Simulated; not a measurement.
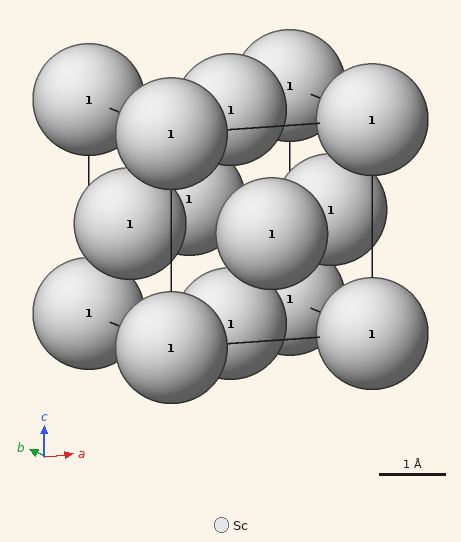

Fig. 1: The structure (spheres-only view of the cell 4 times as large as that of the calculation, set on its symmetry axes, seen slightly off an axis; atoms are numbered from 1 in the order of the input). An atom can appear more than once, as a periodic image.

**Single-point calculation, with input and output: Sc**

System: Sc (Fm-3m, 1 atom in the cell).
Method: DFT, LDA, all-electron PAW with datasets made for the crystal, scalar-relativistic, no spin polarisation.

Its volume is 0.40 times that of the source entry. It belongs to a series of runs on one base structure; here: volume scaled by 0.4, crystal datasets. Figures and captions count atoms from 1; the log counts them from 0 in places.

## The input
```yaml
crystal:
  lattice:
    - [0.0, 1.6500825507, 1.6500825507]
    - [1.6500825507, 0.0, 1.6500825507]
    - [1.6500825507, 1.6500825507, 0.0]
  atoms:
    - { symbol: Sc, position: [0.0, 0.0, 0.0] }
kpoints:
  mp_grid: { grid: [15, 15, 15] }
scf:
  occupations: { method: fermi_dirac, width: 0.1 }
hamiltonian:
  xc: lda
  pseudopotentials: { kind: all_electron, datasets: crystal }
output:
  forces: true
  stress: true
  eigenvalues: true
```

Command:
```bash
dft run input.yaml --threads 1 --pin off --max-ram 2048MiB --backend cpu --events-out ev --progress --plain --runs-dir out
```

## The program's output
```
hamiltonian.pseudopotentials.datasets: crystal makes datasets for this crystal and solves the spheres of its atoms anew in each pass: cutoff 360.0 eV, the density's 1440.0 eV; recipe 7e152d93ce1f.33, for an error of 0.50 meV an atom under PBE, 0.5 meV for the cell; an energy difference from a run of another recipe may be off by several times the error for the cell, under r2SCAN by more, where some 0.1 meV an atom stays at smaller errors; Sc in spheres of 1.164 Å, 11 of its electrons in bands
band count auto-derived: 11 (N_el = 11.0; filled up to band 6; 10 by the electrons, moments and atoms)
Engine: dft, aarch64-unknown-linux-gnu
Pseudopotentials: kind: all_electron
Pseudopotential: Sc, paw, valence charge 11, recommended cutoff 360 eV (normal), crystal/all_electron/lda/scalar/gaussian/Sc, Koelling and Harmon's equation, gaussian nucleus
Functional definition: SPW92
  exchange = slater_x
  correlation = pw_c
Crystal: 1 atoms, lattice volume = 8.986 Å³
Basis set: ecut = 360 eV, 137 PW (Γ)
Bands: 11, of which v1, the nominal top of the filled ones, is band 6 counted from 1 (5 counted from 0)
Symmetry: 48 space group operations
Space group: Fm-3m (ITA 225), of the structure as read, at distance tolerance 2.1e-5 Å
k-points: 120 of 3375
Non-local potential: Sc, projectors of the file, l = 0: 2, l = 1: 2, l = 2: 2
PAW form: soft (Blöchl's): semilocal exchange-correlation on the pseudo side does not see the compensation charge
PAW one-centre angular grid: Sc, 590 points (default); XC on its mesh's 1901 points in the sphere
Initial density: superposition of atomic densities (neutral atoms: chi_scale 0, normalization atom)
Initial wavefunctions: pseudopotential atomic-orbital guess
Functional: x = slater, c = lda
iter 1 solved again at ethr=2.83e-4 eV; its pass at ethr=1.00e-1 eV (dr2=3.12e-2 eV) is discarded
SCF iter   1: F=—  HF=-20744.348712 eV  |F-HF|=—  |Δ(HF+E_count)|=         —  Δρ=2.61e-2  dr2=3.72e-2  ethr=2.83e-4  ⟨swp⟩=3.3  Hψ=7491  notcnv=0
preconditioner: auto → none  [metal: Δε(μ)=0.067 eV  Ē_g=27.709 eV  σ=0.100 eV  W_gap=0.16  n_scr=0 (ndim 8)  ℏωp=37.2 eV  f_vac=0.000  D(μ)=0.71/eV (n_scr^D=8)]
iter 2 solved again at ethr=1.80e-5 eV; its pass at ethr=2.83e-4 eV (dr2=1.98e-3 eV) is discarded
SCF iter   2: F=—  HF=-20744.399757 eV  |F-HF|=—  |Δ(HF+E_count)|=   5.10e-2  Δρ=8.33e-3  dr2=2.00e-3  ethr=1.80e-5  ⟨swp⟩=2.0  Hψ=5149  notcnv=0
SCF iter   3: F=—  HF=-20744.465263 eV  |F-HF|=—  |Δ(HF+E_count)|=   6.55e-2  Δρ=1.64e-3  dr2=1.33e-4  ethr=1.80e-5  ⟨swp⟩=3.0  Hψ=2801  notcnv=0
SCF iter   4: F=—  HF=-20744.465263 eV  |F-HF|=—  |Δ(HF+E_count)|=   2.43e-7  Δρ=2.46e-3  dr2=3.63e-4  ethr=1.21e-6  ⟨swp⟩=3.0  Hψ=3586  notcnv=0
SCF iter   5: F=—  HF=-20744.465104 eV  |F-HF|=—  |Δ(HF+E_count)|=   1.59e-4  Δρ=3.04e-4  dr2=5.44e-6  ethr=1.21e-6  ⟨swp⟩=3.0  Hψ=3442  notcnv=0
SCF iter   6: F=—  HF=-20744.465103 eV  |F-HF|=—  |Δ(HF+E_count)|=   1.57e-6  Δρ=1.36e-5  dr2=1.54e-9  ethr=4.95e-8  ⟨swp⟩=2.9  Hψ=2159  notcnv=0
SCF iter   7: F=-20744.465103 eV  HF=-20744.465103 eV  |F-HF|=5.09e-10  |Δ(HF+E_count)|=   4.46e-8  Δρ=2.68e-6  dr2=2.36e-10  ethr=1.40e-11  ⟨swp⟩=4.0  Hψ=2994  notcnv=0
SCF 1 converged in 7 iterations: F = -20744.465101 eV  dr2 = 2.36e-10
  Residual-converged pass: ⟨swp⟩=1.8  Hψ=1470  notcnv=0  max |occ|·‖R‖ = 3.7e-6 eV (tolerance 3.7e-6 eV)  dr2=2.37e-10  dr2_onsite=4.60e-10  max |Δocc| = 3.1e-10
  greatest PAW one-centre occupation: 0.991 electrons in one spin orbital (limit 2), on the Sc atom at site 0 (counted from 0), in its partial waves of l = 0
SCF converged after 7 iterations
Free energy (F): -20744.465101 eV
Harris-Foulkes:  -20744.465101 eV  (|F-HF|=5.09e-10)
Internal energy: -20744.440627 eV  (E = F + TS)
E sigma→0 (E₀):  -20744.452864 eV
Entropy (-TS):   -0.024474 eV (-24.474 meV/atom)
Past the cutoff: the bands carry plane waves up to 1.75 times it, of which those up to 1.5 times it add -0.000218 eV an atom, each by itself; the spheres take 0.000155 eV an atom off the energy for waves past 1.75 times it
By the cutoff:   a pressure is off by up to 0.007 GPa (1.2 times the spheres' own share and the shells' term, over an atom's volume, and 0.004 GPa: a bound that held against runs at twice the plane waves)
Past the cutoffs: a stress includes 0.0038 GPa for waves and charges beyond them, in addition to the slope of what the spheres take
In the spheres:  the bands' charges fall short by 2.4e-8 e at most (sound up to 1e-3)
Fermi energy:    27.990743 eV
--- Per-component energies (eV) ---
  E_band       = 48.094851
  E_kinetic    = 244.636352
  E_local      = -243.752286  (includes V_loc(G=0)·N_el)
  E_nonlocal   = 8.977771
  E_hartree    = 175.673399
  E_xc         = -94.481835
  E_vxc        = -123.668123  (∫ρ·V_xc dr)
  E_paw        = -20930.303407  (= ΣΔE_a)
  E_vpaw       = -1494.567907  (= ΣTr[D̂ρ^β])
  E_ewald      = -1210.313235
  E_smearing   = -0.024474  (= −TS)
  E_closure    = 1305.122613  (closes the sum)
  Σ components = -20744.465101   (vs F -20744.465101, Δ=0.00e0)
  The terms above E_closure are by the made datasets' own strengths, without shells solved beside the bands.
--- Forces (eV/Å), atoms counted from 1 ---
  atom   1  Sc    -0.00000000     0.00000000     0.00000000
  max |Σ_I F_I| component: 2.47e-32 eV/Å
--- Stress (GPa, compression-positive) ---
      184.242243       0.000000      -0.000000
        0.000000     184.242243      -0.000000
       -0.000000      -0.000000     184.242243
  P = ⅓ Tr σ = 184.2422 GPa (1842.422 kbar)
--- Band table (eV; the first three rows and the last of 120) ---
  k-point 0: bands = ["-21.4632", "4.1201", "4.1201", "4.1201", "25.3370", "30.0408", "30.0408", "30.0408", "34.5462"]
  k-point 1: bands = ["-21.3834", "3.8021", "4.0861", "4.0861", "25.6523", "29.8236", "30.1813", "30.1813", "34.4055"]
  k-point 2: bands = ["-21.1516", "2.9347", "3.9915", "3.9915", "26.3640", "29.4674", "30.5133", "30.5133", "34.1295"]
  k-point 119: bands = ["-18.4869", "-0.3034", "-0.0367", "1.6654", "25.3953", "28.5622", "29.7795", "33.4416", "38.4429"]
```

## Key numbers

| quantity | value |
| --- | --- |
| outcome | converged |
| space group (tolerance 0.01 Å) | Fm-3m (225) |
| electrons in bands (core shells apart) | 11 |
| free energy | −20744.4651 eV |
| Fermi energy | 27.991 eV |
| pressure | 184.24 GPa |
| largest force (length of the vector) | under 0.001 eV/Å |
| hardware | 1 thread of Arm Neoverse V1, 112 GiB of memory available, shared host |
| wall time | 5 s |
| peak memory | 0.33 GiB |

## Notes

The cell is under a pressure of 184 GPa at this level, so it is not at its equilibrium volume.
